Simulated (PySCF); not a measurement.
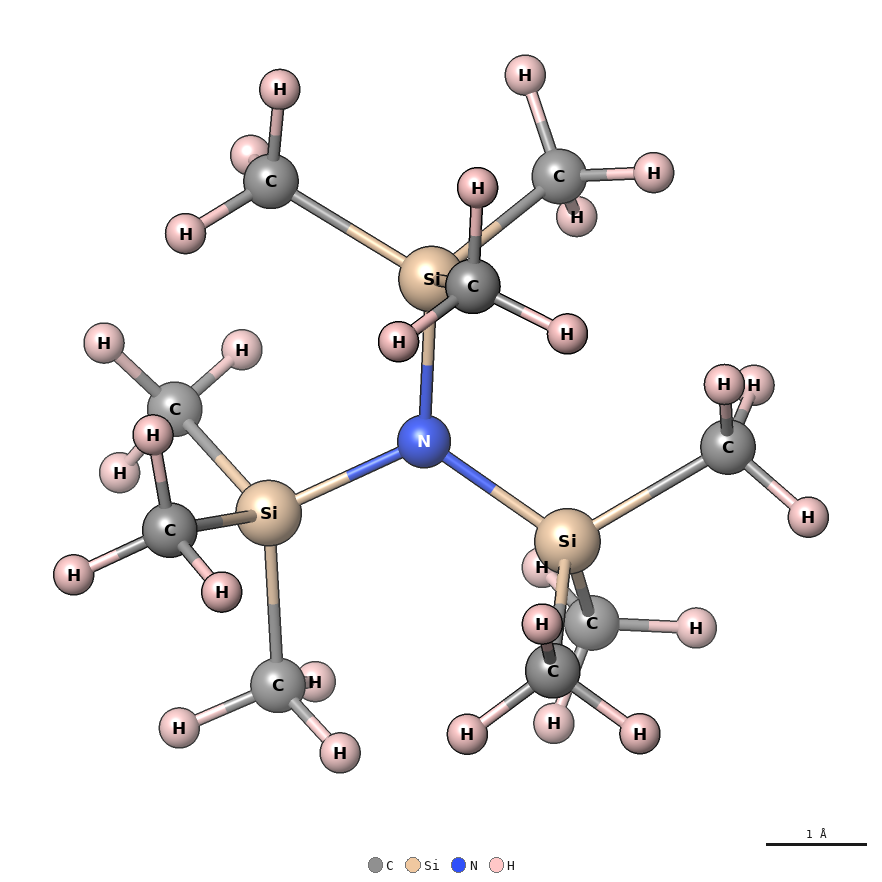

Atoms fade into the background with distance from the viewer. Computed geometry: GFN2-xTB optimisation. No frequency run is at hand to confirm it as a minimum. Masses are those of the most abundant isotopes; constants are for the rigid equilibrium geometry.

Classify the rotor and give the rotational constants (cm⁻¹).

Answer. An oblate symmetric top (C3): A = B = 0.0183, C = 0.0126 cm⁻¹.

Run time: the KT3/pcSseg-1 NMR shielding run behind this (40 atoms in its input) took 31 s on one thread of Arm Neoverse V2, with a peak memory of 0.61 GiB. The host was shared with other jobs.
